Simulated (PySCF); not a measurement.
# NMR shielding calculation, with input and output: BSiPH$_{4}$O$_{6}$

- system: BSiPH$_{4}$O$_{6}$, SMILES O=P1(O)O[SiH2]OB(O)O1
- method: GIAO PBE0/pcSseg-1 NMR shielding, non-relativistic, gas phase (PySCF 2.14.0)

The geometry comes from this level: PBE0-D3(BJ)/def2-SVP. Figures and captions count atoms from 1; the log counts them from 0 in places.

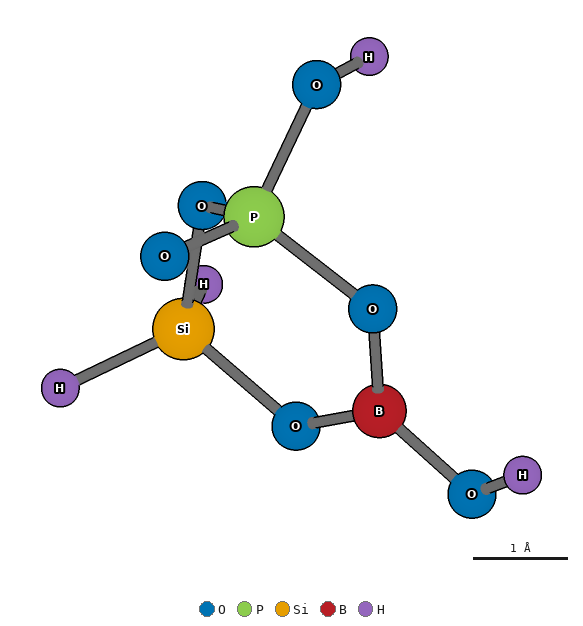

The structure (ball-and-stick view, seen at a tilt). Bond lengths as drawn: B–O 1.35 to 1.39 Å, H–O 0.96 to 0.97 Å, H–Si 1.48 Å, O–P 1.46 to 1.62 Å and O–Si 1.66 to 1.69 Å.

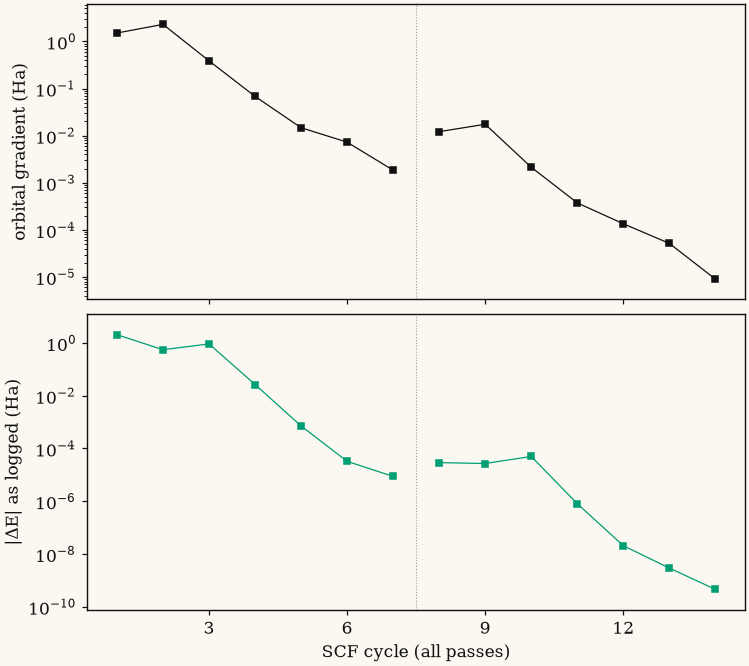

Convergence of the self-consistent field: orbital gradient and size of the energy change against the SCF cycle. The dotted line marks the change from a coarse to the final integration grid. The first 7 cycles use a coarse grid, the final grid takes over at cycle 8, and the field converges after 14 cycles in all.

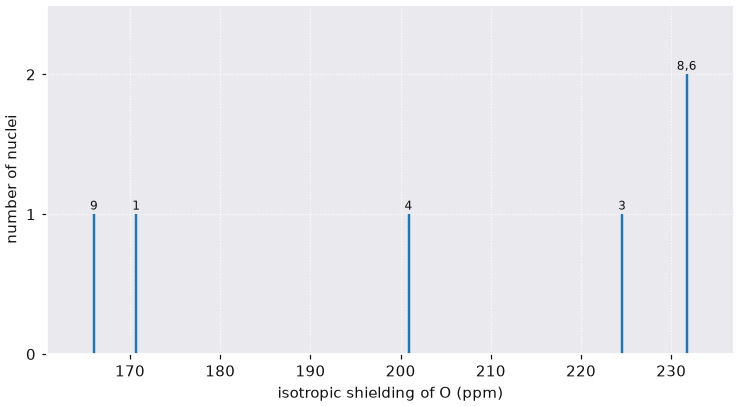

Isotropic shieldings of the oxygen nuclei in this fixed geometry, labelled by atom number; shielding grows to the right, so chemical shift grows to the left. The least shielded is O9 (166.0 ppm), the most shielded O6 (231.8 ppm).

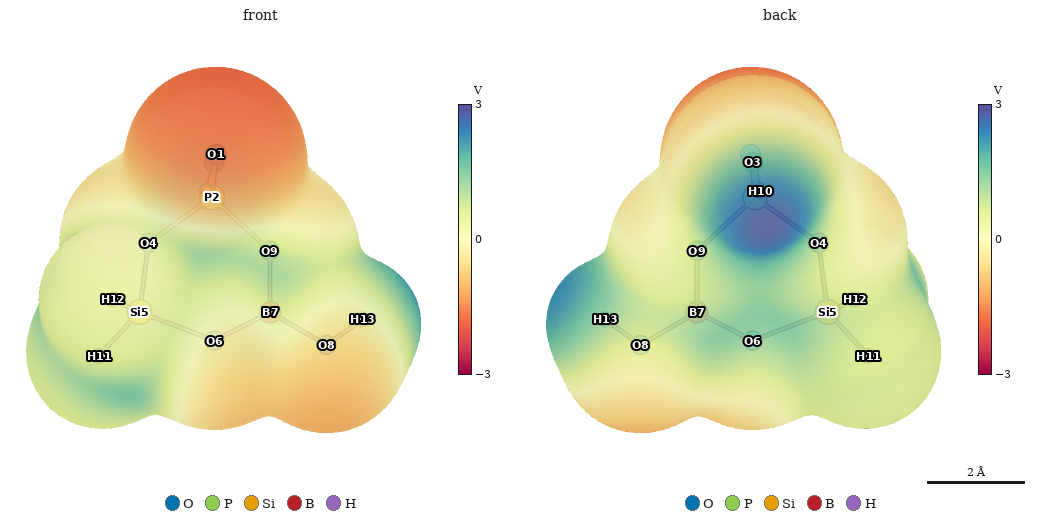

The electrostatic potential painted on the density surface at 0.001 e/bohr³, seen at a tilt and from behind; red is negative and blue positive. Its dipole moment is 4.07 D.

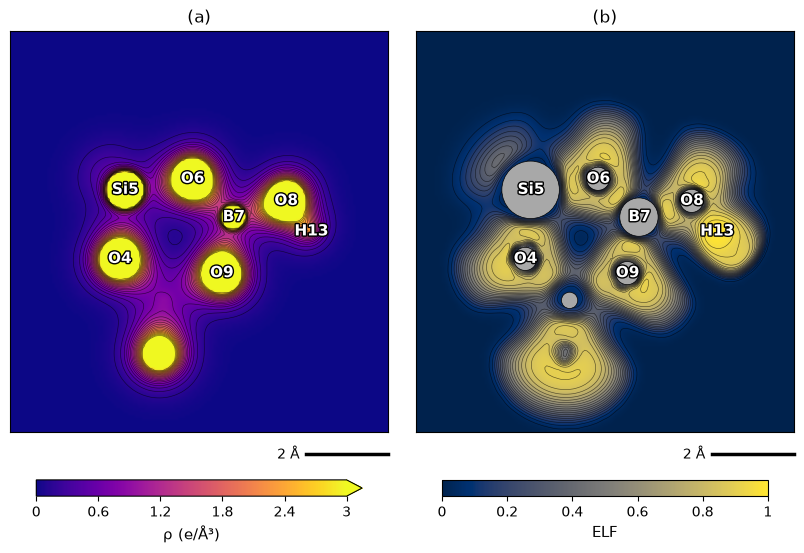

(a) electron density; (b) ELF on the plane of atoms Si5, O6 and B7. Grey discs, where drawn, cover atomic cores. Atoms in the plane: O, Si, B and H. Si–O (1.66 Å): ρ is about 1.1 e/Å³ halfway; the ELF peaks at about 0.85 between the atoms, which marks a polar covalent bond.

These pictures come from the run below.

**Input**
```
{"job": {"kind": "nmr", "xc": "PBE0", "basis": "pcSseg-1"}, "charge": 0, "multiplicity": 1}
O      0.978841     0.039319     2.296933
P      1.120669    -0.181578     0.856484
O      2.550359    -0.712320     0.398736
O      0.868715     1.092910    -0.102785
Si    -0.667615     1.636878    -0.539029
O     -1.579243     0.248173    -0.584137
B     -1.180946    -1.018783    -0.273230
O     -2.020511    -2.050268    -0.480755
O      0.095271    -1.273809     0.227410
H      2.653470    -0.773695    -0.558959
H     -0.551888     2.236562    -1.887257
H     -1.212304     2.569841     0.472289
H     -1.639179    -2.885817    -0.192369
```

The first line tells a small driver script what to run in PySCF; the rest is the geometry in Å.

Launch command:
```bash
OMP_NUM_THREADS=1 python <driver script> task.json out
```

**The program's output**
```
coarse grid: 13336 points
cycle   1  E = -1108.4634658027  dE =  2.062e+00  |g| = 1.506e+00  |ddm| = 3.655e+00
cycle   2  E = -1107.9089406624  dE =  5.545e-01  |g| = 2.295e+00  |ddm| = 2.421e+00
cycle   3  E = -1108.8299333306  dE = -9.210e-01  |g| = 3.861e-01  |ddm| = 1.709e+00
cycle   4  E = -1108.8564995295  dE = -2.657e-02  |g| = 6.806e-02  |ddm| = 2.710e-01
cycle   5  E = -1108.8572128313  dE = -7.133e-04  |g| = 1.471e-02  |ddm| = 4.021e-02
cycle   6  E = -1108.8572452247  dE = -3.239e-05  |g| = 7.272e-03  |ddm| = 1.377e-02
cycle   7  E = -1108.8572539144  dE = -8.690e-06  |g| = 1.847e-03  |ddm| = 4.808e-03
final grid: 123800 points
cycle   8  E = -1108.9671768479  dE = -2.901e-05  |g| = 1.215e-02  |ddm| = 1.792e-02
cycle   9  E = -1108.9671499894  dE =  2.686e-05  |g| = 1.743e-02  |ddm| = 1.603e-02
cycle  10  E = -1108.9671997152  dE = -4.973e-05  |g| = 2.133e-03  |ddm| = 1.040e-02
cycle  11  E = -1108.9672005173  dE = -8.021e-07  |g| = 3.743e-04  |ddm| = 1.518e-03
cycle  12  E = -1108.9672005378  dE = -2.052e-08  |g| = 1.350e-04  |ddm| = 2.925e-04
cycle  13  E = -1108.9672005408  dE = -2.913e-09  |g| = 5.172e-05  |ddm| = 1.056e-04
cycle  14  E = -1108.9672005412  dE = -4.520e-10  |g| = 9.038e-06  |ddm| = 3.698e-05
converged SCF energy = -1108.9672005412

GIAO shielding tensors (ppm)
atom      isotropic    diamagn.    paramagn.     s11        s22        s33       span
  0 O      170.698     395.063    -224.365    143.713    151.444    216.937     73.224
  1 P      339.261     967.520    -628.260    237.923    246.394    533.465    295.543
  2 O      224.556     388.779    -164.223    181.068    201.867    290.734    109.666
  3 O      200.872     404.877    -204.005    158.841    187.805    255.971     97.130
  4 Si     372.839     880.585    -507.746    336.663    379.123    402.730     66.067
  5 O      231.820     398.901    -167.081    165.077    259.999    270.384    105.308
  6 B       84.557     198.371    -113.814     67.604     85.812    100.256     32.653
  7 O      231.625     385.458    -153.833    148.508    264.336    282.032    133.524
  8 O      166.017     404.601    -238.584    117.032    171.329    209.688     92.656
  9 H       28.102      32.501      -4.399     20.658     23.991     39.657     18.999
 10 H       26.228      28.932      -2.704     22.956     23.554     32.174      9.218
 11 H       26.012      28.835      -2.823     22.827     23.530     31.679      8.852
 12 H       27.729      31.253      -3.523     20.952     24.813     37.423     16.471
```

**Summary**

```csv
quantity,value
outcome,converged
total energy,−1108.967201 hartree
HOMO,−8.80 eV
LUMO,−0.03 eV
dipole moment,4.07 D
"isotropic shielding, O",166.0 to 231.8 ppm
"isotropic shielding, P",339.3 ppm
"isotropic shielding, Si",372.8 ppm
"isotropic shielding, B",84.6 ppm
"isotropic shielding, H",26.0 to 28.1 ppm
hardware,"1 CPU thread, shared host"
wall time,56 s
peak memory,0.95 GiB
```

Hardware: one thread of Arm Neoverse V1. The machine was shared with other jobs.
